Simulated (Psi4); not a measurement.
# SnH₂O₂: single-point calculation

The run: single-point calculation of SnH₂O₂, SMILES [OH][Sn][OH]. Method and program: B2PLYP/def2-TZVPD, RKS, core potentials def2 (Psi4 1.11).

The geometry comes from this level: PBE0-D4/def2-TZVP.

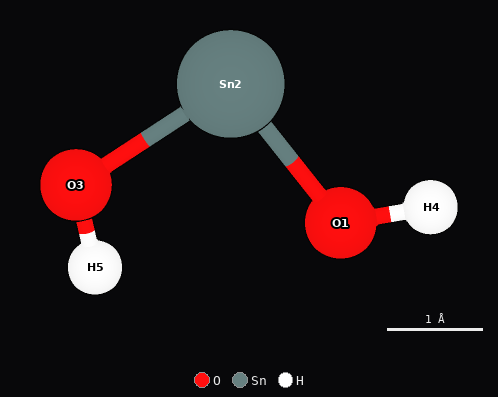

**Figure 1.** The structure as given in the input (ball-and-stick view, seen at a tilt; atoms are numbered from 1 in the order of the input). Sticks mark near contacts.

**The input (job.py)**
```python
import psi4

psi4.set_memory('1600 MB')
psi4.set_num_threads(1)
psi4.core.set_output_file('output.dat', False)

mol = psi4.geometry("""
0 1
O     -1.86005742     0.33599330    -1.15991390
Sn    -0.29045091    -1.78371249     1.51348165
O      2.95137426     0.00548021     1.20205479
H     -3.59274731    -0.01058247    -1.57111830
H      2.88598974     1.31354863    -0.06292788
units au
symmetry c1
""")

psi4.set_options({
    'basis': 'def2-TZVPD',
    'puream': True,
    'scf_type': 'df',
    'num_frozen_docc': 6,
    'dft_radial_points': 35,
    'dft_spherical_points': 110,
})

e_tot = psi4.energy('b2plyp')
print(f'b2plyp energy: {e_tot:.10f} Eh')
for k, v in sorted(psi4.core.scalar_variables().items()):
    print(f'{k:45s} {v:18.10f}')
```

Run on 1 thread of AMD EPYC (Zen 5), 16 GiB of memory available, shared host.

Launch command:
```bash
python job.py
```

**The program's output**
```
=> Loading Basis Set <=

    Name: DEF2-TZVPD
    Role: ORBITAL
    Keyword: BASIS

    !!!  WARNING: ECP capability is in beta. Please check occupations closely.  !!!

         ---------------------------------------------------------
                                   SCF
                              RKS Reference
                        1 Threads,   1525 MiB Core
         ---------------------------------------------------------

  ==> Geometry <==

    Molecular point group: c1
    Full point group: C1

    Geometry (in Bohr), charge = 0, multiplicity = 1:

       Center              X                  Y                   Z               Mass
    ------------   -----------------  -----------------  -----------------  -----------------
         O           -1.742568339814     1.681579509994    -2.332675312298    15.994914619570
         SN          -0.172961829814    -0.438126280006     0.340720237702   119.902201630000
         O            3.068863340186     1.351066419994     0.029293377702    15.994914619570
         H           -3.475258229814     1.335003739994    -2.743879712298     1.007825032230
         H            3.003478820186     2.659134839994    -1.235689292298     1.007825032230

  Running in c1 symmetry.

  Rotational constants: A =      0.32310  B =      0.23682  C =      0.13666 [cm^-1]
  Rotational constants: A =   9686.42744  B =   7099.68265  C =   4096.87299 [MHz]
  Nuclear repulsion =  127.037901338857409

  Charge       = 0
  Multiplicity = 1
  Electrons    = 40
  Nalpha       = 20
  Nbeta        = 20

  ==> Algorithm <==

  SCF Algorithm Type is DF.
  DIIS enabled.
  MOM disabled.
  Fractional occupation disabled.
  Guess Type is SAD.
  Energy threshold   = 1.00e-06
  Density threshold  = 1.00e-06
  Integral threshold = 1.00e-12

  ==> Primary Basis <==

  Basis Set: DEF2-TZVPD
    Blend: DEF2-TZVPD
    Number of shells: 56
    Number of basis functions: 154
    Number of Cartesian functions: 176
    Spherical Harmonics?: true
    Max angular momentum: 3

  Core potential: DEF2-TZVPD
    Number of shells: 4
    Number of ECP primitives: 18
    Number of ECP core electrons: 28
    Max angular momentum: 3

  ==> DFT Potential <==

   => LibXC <=

    Version 7.1.2

   => Composite Functional: B2PLYP <=

    B2PLYP Double Hybrid Exchange-Correlation Functional

    Deriv               =              1
    GGA                 =           TRUE
    Meta                =          FALSE

    Exchange Hybrid     =           TRUE
    MP2 Hybrid          =           TRUE

   => Exchange Functionals <=

    0.4700     XC_GGA_X_B88

   => Exact (HF) Exchange <=

    0.5300               HF

   => Correlation Functionals <=

    0.7300     XC_GGA_C_LYP

   => MP2 Correlation <=

    0.2700       MP2

   => LibXC Density Thresholds  <==

    XC_GGA_C_LYP:  1.00E-14
    XC_GGA_X_B88:  1.00E-15

   => Molecular Quadrature <=

    Radial Scheme          =       TREUTLER
    Pruning Scheme         =           NONE
    Nuclear Scheme         =       TREUTLER

    Blocking Scheme        =         OCTREE
    BS radius alpha        =              1
    Pruning alpha          =              1
    Radial Points          =             35
    Spherical Points       =            110
    Total Points           =          18959
    Total Blocks           =            195
    Max Points             =            255
    Max Functions          =            153
    Weights Tolerance      =       1.00E-15

   => Loading Basis Set <=

    Name: (DEF2-TZVPD AUX)
    Role: JKFIT
    Keyword: DF_BASIS_SCF

  ==> Integral Setup <==

  DFHelper Memory: AOs need 0.079 GiB; user supplied 1.045 GiB.
  SCF_SUBTYPE=INCORE selected. In-core MEM_DF algorithm will be used.
  Using in-core AOs.

  ==> MemDFJK: Density-Fitted J/K Matrices <==

    J tasked:                   Yes
    K tasked:                   Yes
    wK tasked:                   No
    Memory [MiB]:              1070
    Algorithm:                 Core
    Schwarz Cutoff:           1E-12
    Mask sparsity (%):       1.0120
    Fitting Condition:        1E-10

   => Auxiliary Basis Set <=

  Basis Set: (DEF2-TZVPD AUX)
    Blend: DEF2-UNIVERSAL-JKFIT
    Number of shells: 108
    Number of basis functions: 408
    Number of Cartesian functions: 535
    Spherical Harmonics?: true
    Max angular momentum: 5

  Cached 100.0% of DFT collocation blocks in 0.072 [GiB].

  Minimum eigenvalue in the overlap matrix is 3.4128731971E-04.
  Reciprocal condition number of the overlap matrix is 4.3950318995E-05.
    Using symmetric orthogonalization.

  ==> Pre-Iterations <==

  SCF Guess: Superposition of Atomic Densities via on-the-fly atomic UHF (no occupation information).

   -------------------------
    Irrep   Nso     Nmo
   -------------------------
     A        154     154
   -------------------------
    Total     154     154
   -------------------------

  ==> Iterations <==

                           Total Energy        Delta E     RMS |[F,P]|

   @DF-RKS iter SAD:  -363.62507008179813   -3.63625e+02   0.00000e+00
   @DF-RKS iter   1:  -365.07022479845244   -1.44515e+00   7.08282e-03 ADIIS/DIIS
   @DF-RKS iter   2:  -364.56347521066755    5.06750e-01   1.01447e-02 ADIIS/DIIS
   @DF-RKS iter   3:  -365.51314991835682   -9.49675e-01   1.15970e-03 ADIIS/DIIS
   @DF-RKS iter   4:  -365.52408906394004   -1.09391e-02   2.55357e-04 ADIIS/DIIS
   @DF-RKS iter   5:  -365.52457281687157   -4.83753e-04   4.98823e-05 DIIS
   @DF-RKS iter   6:  -365.52459862873889   -2.58119e-05   1.79976e-05 DIIS
   @DF-RKS iter   7:  -365.52460161369618   -2.98496e-06   1.03616e-05 DIIS
   @DF-RKS iter   8:  -365.52460260837557   -9.94679e-07   2.15043e-06 DIIS
   @DF-RKS iter   9:  -365.52460267655397   -6.81784e-08   4.95414e-07 DIIS
  Energy and wave function converged.

  ==> Post-Iterations <==

   Electrons on quadrature grid:
      Ntotal   =   40.0011802362 ; deviation = 1.180e-03

    Orbital Energies [Eh]
    ---------------------

    Doubly Occupied:

       1A    -19.708964     2A    -19.702978     3A     -5.423274
       4A     -3.705940     5A     -3.698502     6A     -3.695047
       7A     -1.176990     8A     -1.169532     9A     -1.154734
      10A     -1.151223    11A     -1.144867    12A     -1.092237
      13A     -1.060206    14A     -0.584073    15A     -0.537654
      16A     -0.449861    17A     -0.396672    18A     -0.394718
      19A     -0.368887    20A     -0.314081

    Virtual:

      21A     -0.041027    22A      0.007221    23A      0.024415
      24A      0.039759    25A      0.076956    26A      0.082807
      27A      0.095718    28A      0.097508    29A      0.104557
      30A      0.112704    31A      0.126013    32A      0.135537
      33A      0.144564    34A      0.148034    35A      0.165027
      36A      0.189395    37A      0.193432    38A      0.211158
      39A      0.232709    40A      0.241281    41A      0.248733
      42A      0.278519    43A      0.301369    44A      0.309351
      45A      0.317638    46A      0.332908    47A      0.344770
      48A      0.346299    49A      0.347429    50A      0.382698
      51A      0.407557    52A      0.419559    53A      0.425517
      54A      0.441636    55A      0.496871    56A      0.513501
      57A      0.538218    58A      0.546632    59A      0.575872
      60A      0.577915    61A      0.609644    62A      0.646133
      63A      0.652484    64A      0.688028    65A      0.743592
      66A      0.779756    67A      0.794956    68A      0.802863
      69A      0.821056    70A      0.848353    71A      0.888893
      72A      0.913643    73A      0.945254    74A      0.957882
      75A      0.998338    76A      1.028226    77A      1.055079
      78A      1.068261    79A      1.080837    80A      1.094816
      81A      1.129474    82A      1.140470    83A      1.197522
      84A      1.251886    85A      1.268508    86A      1.270806
      87A      1.338317    88A      1.368293    89A      1.427703
      90A      1.700952    91A      1.723676    92A      1.768617
      93A      1.827217    94A      1.905161    95A      1.930554
      96A      1.965259    97A      1.966843    98A      2.130397
      99A      2.247541   100A      2.260056   101A      2.299447
     102A      2.388831   103A      2.470019   104A      2.489895
     105A      2.509009   106A      2.510116   107A      2.518298
     108A      2.557302   109A      2.618685   110A      2.656765
     111A      2.707912   112A      2.809707   113A      2.948800
     114A      2.969581   115A      2.969935   116A      3.030900
     117A      3.184403   118A      3.225187   119A      3.356916
     120A      3.585334   121A      3.755786   122A      4.037377
     123A      4.080202   124A      5.317026   125A      5.348626
     126A      5.355738   127A      5.377309   128A      5.398093
     129A      5.424804   130A      5.500044   131A      5.514780
     132A      5.638231   133A      5.638538   134A      5.650577
     135A      5.665397   136A      6.445600   137A      6.474735
     138A      6.651260   139A      6.669568   140A      6.686807
     141A      6.717340   142A      6.733730   143A      6.767986
     144A      6.968048   145A      6.995382   146A      7.249244
     147A      7.277515   148A     36.661595   149A     37.003498
     150A     37.254471   151A     37.345656   152A     44.249385
     153A     44.359753   154A    113.103585

    Final Occupation by Irrep:
              A
    DOCC [    20 ]
    NA   [    20 ]
    NB   [    20 ]

  @DF-RKS Final Energy:  -365.52460267655397

   => Energetics <=

    Nuclear Repulsion Energy =            127.0379013388574094
    One-Electron Energy =                -838.9416401576609132
    Two-Electron Energy =                 363.6936492390161675
    DFT Exchange-Correlation Energy =     -17.3145130967666354
    Empirical Dispersion Energy =           0.0000000000000000
    VV10 Nonlocal Energy =                  0.0000000000000000
    Total Energy =                       -365.5246026765539682

Computation Completed

Properties will be evaluated at   0.000000,   0.000000,   0.000000 [a0]

Properties computed using the SCF density matrix

 Multipole Moments:

 ------------------------------------------------------------------------------------
     Multipole            Electronic (a.u.)      Nuclear  (a.u.)        Total (a.u.)
 ------------------------------------------------------------------------------------

 L = 1.  Multiply by 2.5417464519 to convert [e a0] to [Debye]
 Dipole X            :         -7.2363742            6.3334203           -0.9029539
 Dipole Y            :        -19.1845823           18.6165279           -0.5680544
 Dipole Z            :         15.0631829          -14.9107793            0.1524037
 Magnitude           :                                                    1.0776077

 ------------------------------------------------------------------------------------

	total time  =          2 seconds =       0.03 minutes

   => Loading Basis Set <=

    Name: (DEF2-TZVPD AUX)
    Role: RIFIT
    Keyword: DF_BASIS_MP2

	 --------------------------------------------------------
	                          DF-MP2
	      2nd-Order Density-Fitted Moller-Plesset Theory
	              RMP2 Wavefunction,   1 Threads

	 --------------------------------------------------------

   => Auxiliary Basis Set <=

  Basis Set: (DEF2-TZVPD AUX)
    Blend: DEF2-TZVPD-RI
    Number of shells: 114
    Number of basis functions: 432
    Number of Cartesian functions: 566
    Spherical Harmonics?: true
    Max angular momentum: 5

	 --------------------------------------------------------
	                 NBF =   154, NAUX =   432
	 --------------------------------------------------------
	   CLASS    FOCC     OCC    AOCC    AVIR     VIR    FVIR
	   PAIRS       6      20      14     134     134       0
	 --------------------------------------------------------

	-----------------------------------------------------------
	 ==================> DF-MP2 Energies <====================
	-----------------------------------------------------------
	 Reference Energy          =    -365.5246026765539682 [Eh]
	 Singles Energy            =      -0.0000000000000000 [Eh]
	 Same-Spin Energy          =      -0.2857557452290958 [Eh]
	 Opposite-Spin Energy      =      -0.6844980198056160 [Eh]
	 Correlation Energy        =      -0.9702537650347118 [Eh]
	 Total Energy              =    -366.4948564415886949 [Eh]
	-----------------------------------------------------------
	 ================> DF-SCS-MP2 Energies <==================
	-----------------------------------------------------------
	 SCS Same-Spin Scale       =       0.3333333333333333 [-]
	 SCS Opposite-Spin Scale   =       1.2000000000000000 [-]
	 SCS Same-Spin Energy      =      -0.0952519150763653 [Eh]
	 SCS Opposite-Spin Energy  =      -0.8213976237667392 [Eh]
	 SCS Correlation Energy    =      -0.9166495388431044 [Eh]
	 SCS Total Energy          =    -366.4412522153970713 [Eh]
	-----------------------------------------------------------

    B2PLYP Energy Summary
    ---------------------
    DFT Reference Energy                  =  -365.5246026765539682
    Scaled MP2 Correlation                =    -0.2619685165593722
    @Final double-hybrid DFT total energy =  -365.7865711931133319

	total time  =          0 seconds =       0.00 minutes
```

**Standard output**
```
b2plyp energy: -365.7865711931 Eh
B2PLYP DOUBLE-HYBRID CORRECTION ENERGY             -0.2619685166
B2PLYP TOTAL ENERGY                              -365.7865711931
CURRENT ENERGY                                   -365.7865711931
CURRENT REFERENCE ENERGY                         -365.5246026766
DD SOLVATION ENERGY                                 0.0000000000
DFT FUNCTIONAL TOTAL ENERGY                      -365.5246026766
DFT TOTAL ENERGY                                 -365.7865711931
DFT VV10 ENERGY                                     0.0000000000
DFT XC ENERGY                                     -17.3145130968
DOUBLE-HYBRID CORRECTION ENERGY                    -0.2619685166
GRID ELECTRONS ALPHA                               20.0005901181
GRID ELECTRONS BETA                                20.0005901181
GRID ELECTRONS TOTAL                               40.0011802362
NUCLEAR REPULSION ENERGY                          127.0379013389
ONE-ELECTRON ENERGY                              -838.9416401577
PCM POLARIZATION ENERGY                             0.0000000000
PE ENERGY                                           0.0000000000
SCF ITERATION ENERGY                             -365.5246026766
SCF ITERATIONS                                      9.0000000000
SCF TOTAL ENERGY                                 -365.5246026766
TWO-ELECTRON ENERGY                               363.6936492390
XC GRID RADIAL POINTS                              35.0000000000
XC GRID SPHERICAL POINTS                          110.0000000000
XC GRID TOTAL POINTS                            18959.0000000000
```

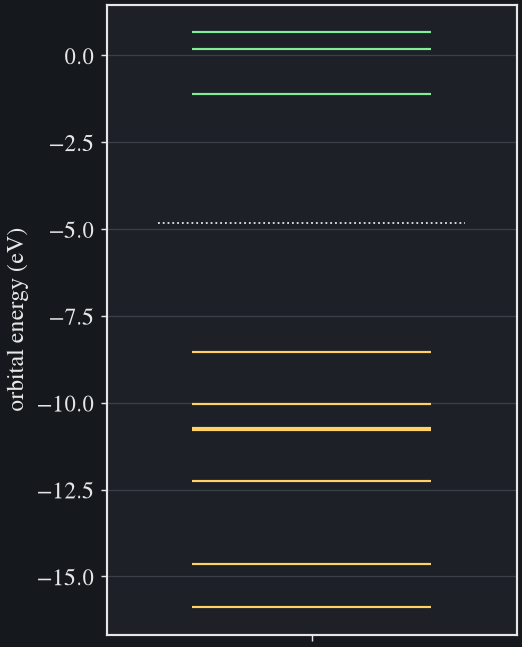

**Figure 2.** Orbital energies near the frontier; the dotted line parts filled from empty levels, and levels within 0.02 eV of each other stand side by side. Highest filled −8.55 eV, lowest empty −1.12 eV, 7.43 eV apart.

**Key numbers**

| quantity | value |
| --- | --- |
| outcome | converged |
| total energy | −365.786571 hartree |
| SCF energy | −365.524603 hartree |
| basis functions | 154 |
| HOMO | −8.55 eV |
| LUMO | −1.12 eV |
| wall time | 2.9 s |
| peak memory | 0.36 GiB |
